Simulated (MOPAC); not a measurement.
## Run report: C₂H₈BFOSi, polarizability calculation

System: C₂H₈BFOSi.
Method: MNDOD, closed shell (MOPAC 23.2.5).

The geometry: force field.

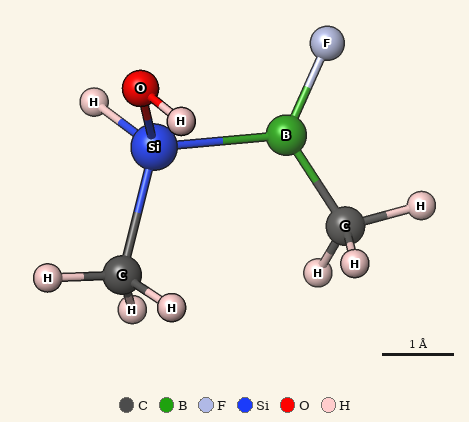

**Figure 1.** The structure (ball-and-stick view, seen at a tilt).

Input file (input.mop)
```
MNDOD 1SCF STATIC AUX(PRECISION=6) THREADS=1


C     -1.230100 +1     1.387900 +1    -0.496800 +1
B     -0.841200 +1     0.704900 +1     0.831800 +1
F     -1.348000 +1     1.195000 +1     2.092700 +1
Si     0.426700 +1    -0.817500 +1     0.773200 +1
C      0.800300 +1    -1.247100 +1    -1.007900 +1
O      1.780400 +1    -0.465900 +1     1.663200 +1
H     -1.924400 +1     2.284800 +1    -0.267300 +1
H     -1.775800 +1     0.730100 +1    -1.167800 +1
H     -0.376600 +1     1.830300 +1    -0.995500 +1
H     -0.324700 +1    -1.981300 +1     1.405900 +1
H     -0.134400 +1    -1.474600 +1    -1.538600 +1
H      1.494200 +1    -2.110600 +1    -0.987700 +1
H      1.260600 +1    -0.345700 +1    -1.471400 +1
H      2.180000 +1     0.280400 +1     1.195000 +1
```

Run on 1 thread of Arm Neoverse N1, 16 GiB of memory available, shared host.

Launched with:
```bash
mopac input.mop
```

The program's output
```
MOPAC v23.2.5
MNDOD CALCULATION RESULTS

 *  MNDOD      - The MNDOD Hamiltonian to be used
 *  STATIC     - CALCULATE STATIC FIELD POLARIZABILITIES
 *  1SCF       - DO 1 SCF AND THEN STOP
 *  THREADS=1  - MULTI-THREADING NOT USED
 *  AUX        - OUTPUT AUXILIARY INFORMATION
MNDOD 1SCF STATIC AUX(PRECISION=6) THREADS=1

   ATOM   CHEMICAL          X               Y               Z
  NUMBER   SYMBOL      (ANGSTROMS)     (ANGSTROMS)     (ANGSTROMS)

     1       C         -1.23010000  *   1.38790000  *  -0.49680000  *
     2       B         -0.84120000  *   0.70490000  *   0.83180000  *
     3       F         -1.34800000  *   1.19500000  *   2.09270000  *
     4      Si          0.42670000  *  -0.81750000  *   0.77320000  *
     5       C          0.80030000  *  -1.24710000  *  -1.00790000  *
     6       O          1.78040000  *  -0.46590000  *   1.66320000  *
     7       H         -1.92440000  *   2.28480000  *  -0.26730000  *
     8       H         -1.77580000  *   0.73010000  *  -1.16780000  *
     9       H         -0.37660000  *   1.83030000  *  -0.99550000  *
    10       H         -0.32470000  *  -1.98130000  *   1.40590000  *
    11       H         -0.13440000  *  -1.47460000  *  -1.53860000  *
    12       H          1.49420000  *  -2.11060000  *  -0.98770000  *
    13       H          1.26060000  *  -0.34570000  *  -1.47140000  *
    14       H          2.18000000  *   0.28040000  *   1.19500000  *

          CARTESIAN COORDINATES

    NO.       ATOM           X           Y           Z

     1         C         -1.2301      1.3879     -0.4968
     2         B         -0.8412      0.7049      0.8318
     3         F         -1.3480      1.1950      2.0927
     4        Si          0.4267     -0.8175      0.7732
     5         C          0.8003     -1.2471     -1.0079
     6         O          1.7804     -0.4659      1.6632
     7         H         -1.9244      2.2848     -0.2673
     8         H         -1.7758      0.7301     -1.1678
     9         H         -0.3766      1.8303     -0.9955
    10         H         -0.3247     -1.9813      1.4059
    11         H         -0.1344     -1.4746     -1.5386
    12         H          1.4942     -2.1106     -0.9877
    13         H          1.2606     -0.3457     -1.4714
    14         H          2.1800      0.2804      1.1950

           Empirical Formula: C2 H8 O B F Si  =    14 atoms

      MOLECULAR POINT GROUP   :   C1

      RHF CALCULATION, NO. OF DOUBLY OCCUPIED LEVELS = 18

 -------------------------------------------------------------------------------
 MNDOD 1SCF STATIC AUX(PRECISION=6) THREADS=1

     1SCF WAS SPECIFIED, SO BFGS WAS NOT USED
     SCF FIELD WAS ACHIEVED

                              MNDOD CALCULATION

          FINAL HEAT OF FORMATION =       -151.83476 KCAL/MOL =    -635.27662 KJ/MOL

          COSMO AREA              =        145.71 SQUARE ANGSTROMS
          COSMO VOLUME            =        141.41 CUBIC ANGSTROMS

          IONIZATION POTENTIAL    =         10.899564 EV
          HOMO LUMO ENERGIES (EV) =        -10.900 -0.105
          NO. OF FILLED LEVELS    =         18
          MOLECULAR WEIGHT        =        105.9785         POINT GROUP:  C1

          MOLECULAR DIMENSIONS (Angstroms)

            Atom       Atom       Distance
            H    12    H     7     5.61474
            H    11    H    14     3.97612
            H    10    H    13     3.65458

          SCF CALCULATIONS        =          1

          WALL-CLOCK TIME         =      0.020 SECONDS
          COMPUTATION TIME        =      0.017 SECONDS

   ATOM   CHEMICAL          X               Y               Z
  NUMBER   SYMBOL      (ANGSTROMS)     (ANGSTROMS)     (ANGSTROMS)

     1       C         -1.23010000  *   1.38790000  *  -0.49680000  *
     2       B         -0.84120000  *   0.70490000  *   0.83180000  *
     3       F         -1.34800000  *   1.19500000  *   2.09270000  *
     4      Si          0.42670000  *  -0.81750000  *   0.77320000  *
     5       C          0.80030000  *  -1.24710000  *  -1.00790000  *
     6       O          1.78040000  *  -0.46590000  *   1.66320000  *
     7       H         -1.92440000  *   2.28480000  *  -0.26730000  *
     8       H         -1.77580000  *   0.73010000  *  -1.16780000  *
     9       H         -0.37660000  *   1.83030000  *  -0.99550000  *
    10       H         -0.32470000  *  -1.98130000  *   1.40590000  *
    11       H         -0.13440000  *  -1.47460000  *  -1.53860000  *
    12       H          1.49420000  *  -2.11060000  *  -0.98770000  *
    13       H          1.26060000  *  -0.34570000  *  -1.47140000  *
    14       H          2.18000000  *   0.28040000  *   1.19500000  *

                             CARTESIAN COORDINATES

   1    C       -1.230100000     1.387900000    -0.496800000
   2    B       -0.841200000     0.704900000     0.831800000
   3    F       -1.348000000     1.195000000     2.092700000
   4   Si        0.426700000    -0.817500000     0.773200000
   5    C        0.800300000    -1.247100000    -1.007900000
   6    O        1.780400000    -0.465900000     1.663200000
   7    H       -1.924400000     2.284800000    -0.267300000
   8    H       -1.775800000     0.730100000    -1.167800000
   9    H       -0.376600000     1.830300000    -0.995500000
  10    H       -0.324700000    -1.981300000     1.405900000
  11    H       -0.134400000    -1.474600000    -1.538600000
  12    H        1.494200000    -2.110600000    -0.987700000
  13    H        1.260600000    -0.345700000    -1.471400000
  14    H        2.180000000     0.280400000     1.195000000

           Empirical Formula: C2 H8 O B F Si  =    14 atoms

      MOLECULAR POINT GROUP   :   C1

                  EIGENVALUES
 -44.35223 -41.59612 -32.55412 -31.53442 -20.07529 -19.36221 -17.31246 -16.03182
 -15.99175 -15.76527 -15.03304 -14.73456 -14.46326 -14.35704 -13.78319 -13.75582
 -12.09462 -10.89956  -0.10537   0.99576   2.17472   2.52458   3.01857   3.34521
   3.71771   3.86007   4.20118   4.56521   4.73763   4.97007   5.44235   6.46868
  12.55557  13.04484  13.32468  14.16853  14.47733

              NET ATOMIC CHARGES AND DIPOLE CONTRIBUTIONS

  ATOM NO.   TYPE          CHARGE      No. of ELECS.   s-Pop       p-Pop       d-Pop
    1          C          -0.054726        4.0547     1.20849     2.84624
    2          B          -0.032862        3.0329     1.28622     1.74664
    3          F          -0.206485        7.2065     1.86181     5.34468
    4         Si           0.736797        3.2632     1.01162     1.84894     0.40264
    5          C          -0.247850        4.2478     1.24980     2.99805
    6          O          -0.360235        6.3602     1.77812     4.58211
    7          H           0.000922        0.9991     0.99908
    8          H           0.038037        0.9620     0.96196
    9          H           0.026669        0.9733     0.97333
   10          H          -0.231265        1.2313     1.23126
   11          H           0.042040        0.9580     0.95796
   12          H           0.042862        0.9571     0.95714
   13          H           0.020949        0.9791     0.97905
   14          H           0.225147        0.7749     0.77485
 DIPOLE           X         Y         Z       TOTAL
 POINT-CHG.     2.014    -0.149    -2.291     3.054
 HYBRID        -0.477     0.999    -0.821     1.378
 SUM            1.537     0.850    -3.112     3.573

          ATOMIC ORBITAL ELECTRON POPULATIONS

     Atom    s        px        py        pz      x^2-y^2     xz        z^2       yz        xy
    1  C   1.20849   0.92925   0.94253   0.97446
    2  B   1.28622   0.47567   0.61883   0.65214
    3  F   1.86181   1.84344   1.87280   1.62844
    4 Si   1.01162   0.58601   0.64697   0.61596   0.05694   0.08833   0.09799   0.07020   0.08917
    5  C   1.24980   0.94846   0.93651   1.11308
    6  O   1.77812   1.50586   1.47335   1.60291
    7  H   0.99908
    8  H   0.96196
    9  H   0.97333
   10  H   1.23126
   11  H   0.95796
   12  H   0.95714
   13  H   0.97905
   14  H   0.77485

    THE F-F METHOD IS PERFORMED USING BOTH AN ENERGY
    AND DIPOLE MOMENT EXPANSION.  THESE RESULTS ARE
    LISTED BELOW AS "H.o.F." AND "Dipole", RESPECTIVELY.

          MOLECULAR WEIGHT =  105.98

          ROTATIONAL CONSTANTS IN CM(-1)

          A =    0.11527548   B =    0.06531929   C =    0.04705762

           PRINCIPAL MOMENTS OF INERTIA IN UNITS OF 10**(-40)*GRAM-CM**2

          A =      242.8443   B =      428.5716   C =      594.8875

 ROTATION MATRIX FOR ORIENTATION OF MOLECULE:

         0.716957    0.276556   -0.639913
        -0.664169   -0.007886   -0.747541
        -0.211783    0.960965    0.178026

          CARTESIAN COORDINATES

    NO.       ATOM         X         Y         Z

     1         C       -1.5501   -1.5125   -0.4533
     2         B       -1.0990   -0.1228    0.0450
     3         F       -2.0549    0.9448    0.2274
     4        Si        0.8336    0.1835    0.3613
     5         C        1.7639   -1.4213    0.1262
     6         O        1.3821    1.4104   -0.6094
     7         H       -2.6922   -1.4910   -0.6386
     8         H       -1.3623   -2.3030    0.2682
     9         H       -1.1264   -1.7592   -1.4189
    10         H        0.9338    0.5929    1.8247
    11         H        1.3573   -2.1880    0.8000
    12         H        2.8307   -1.2032    0.3313
    13         H        1.5934   -1.7466   -0.9247
    14         H        1.2721    1.0651   -1.5063

 ENERGY OF "REORIENTED" SYSTEM WITHOUT FIELD:     -151.83475 Kcal/mol

 APPLIED ELECTRIC FIELD MAGNITUDE:         0.10284 VOLTS PER ANGSTROM
    Step  1 of 36 done (+X)
    Step  2 of 36 done (-X)
    Step  3 of 36 done (+2X)
    Step  4 of 36 done (-2X)
    Step  5 of 36 done (+Y)
    Step  6 of 36 done (-Y)
    Step  7 of 36 done (+2Y)
    Step  8 of 36 done (-2Y)
    Step  9 of 36 done (+Y+X)

                     H.o.F.         Dipole

     X             -0.516895      -0.516925
     Y              0.967738       0.967814
     X              0.894139       0.894135

 MAGNITUDE:         1.415338       1.415399  (A.U.)
                    3.597165       3.597320  (DEBYE)

 Polarizability Tensor from Heat of Formation:

                     1          2          3
 ------------------------------------------
          1  51.115976
          2   1.285440  48.559849
          3   1.105279   1.510818  43.038811

    ROOT NO.    1           2           3

            42.58315    48.18527    51.94622

         1  -0.09167    -0.44703    -0.88981
         2  -0.22547     0.87969    -0.41871
         3   0.96993     0.16224    -0.18143

 Polarizability Tensor from Dipole Moment:

                     1          2          3
 ------------------------------------------
          1  51.128018
          2   1.296204  48.540616
          3   1.114316   1.526228  42.990780

    ROOT NO.    1           2           3

            42.52918    48.16615    51.96408

         1  -0.09153    -0.44646    -0.89011
         2  -0.22646     0.87977    -0.41799
         3   0.96971     0.16332    -0.18163

 Average Polarizability from:     H.o.F         Dipole
                               47.571545      47.553138  A.U.
                                7.049152       7.046424  ANG.**3
                            1.409792D-23   1.409247D-23  ESU

 *                    *
 * JOB ENDED NORMALLY *
 *                    *

 TOTAL JOB TIME:             0.21 SECONDS

 == MOPAC DONE ==
```

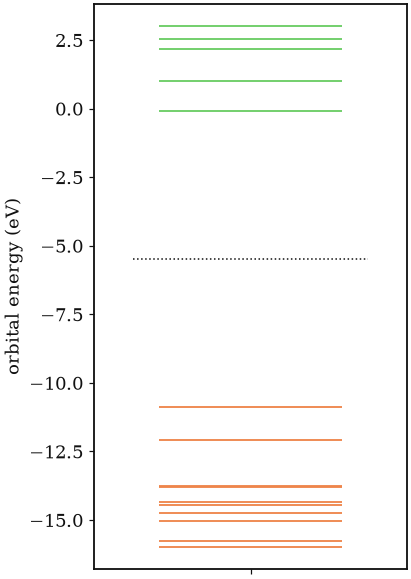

**Figure 2.** Orbital energies near the frontier; the dotted line parts filled from empty levels, and levels within 0.02 eV of each other stand side by side. Highest filled −10.90 eV, lowest empty −0.11 eV, 10.79 eV apart.

Key numbers

```tsv
quantity	value
outcome	converged
heat of formation	−151.83 kcal/mol
basis functions	37
HOMO	−10.90 eV
LUMO	−0.10 eV
dipole moment	3.57 D
peak memory	0.073 GiB
```

Remarks

MOPAC's energies along a path are heats of formation.
